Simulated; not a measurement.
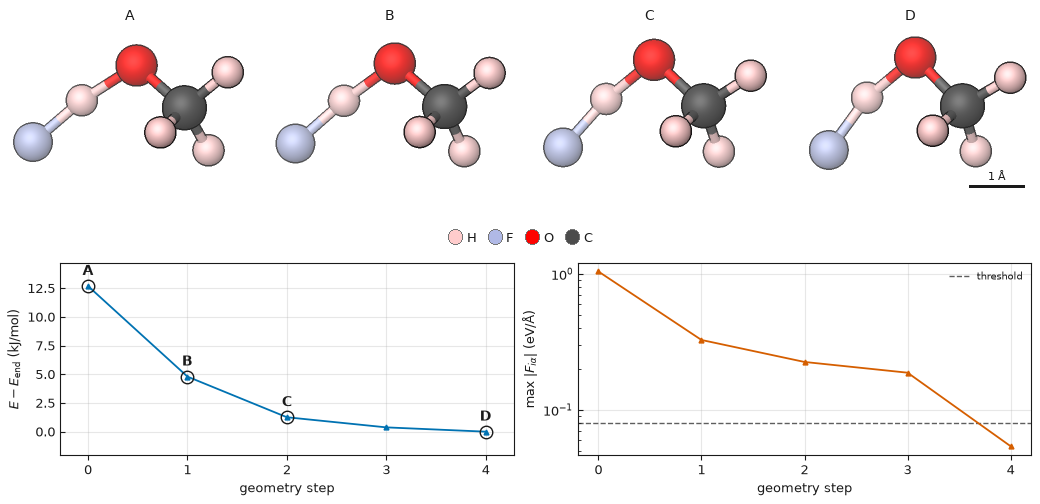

Frames of a constrained relaxation of CH$_{4}$FO (multiplicity 2), marked on the history of the run. The picture is a ball-and-stick view, seen at a tilt.

The reaction that was planned forms H1–O3 and breaks H1–F2 (atoms numbered from 1 in input order).

Computed with UKS PBE0-D4/def2-SVP. (held fixed: the distance between atoms 1 (H) and 3 (O), the distance between atoms 1 (H) and 2 (F), counting from 1; force threshold 0.08 eV/Å; at most 120 steps)

Describe the path.

Answer. After 4 geometry steps the energy has fallen by 12.7 kJ/mol. Largest force component left free by the constraints: 1 eV/Å at the start, 0.054 eV/Å at the end. The atom that moves furthest after the best rigid fit is the F atom (0.36 Å). Largest moves by element: F 0.36 Å, H 0.25 Å, O 0.16 Å, C 0.06 Å. Among the contacts that change: C–O 1.343 → 1.365 Å, C–H 1.108 → 1.116 Å. Among the angles between lasting bonds that change: H–O–C 113.1° → 103.7°, O–C–H 111.6° → 105.6°, H–C–H 109.6° → 114.2°. The run took 6.5 s on 2 threads of Intel Xeon 6975P-C (shared host). From step 0 to 1: an H atom moves most (0.08 Å), energy −7.89 kJ/mol. From step 1 to 2: the F atom moves most (0.18 Å), energy −3.54 kJ/mol. From step 2 to 4: the F atom moves most (0.13 Å), energy −1.26 kJ/mol.
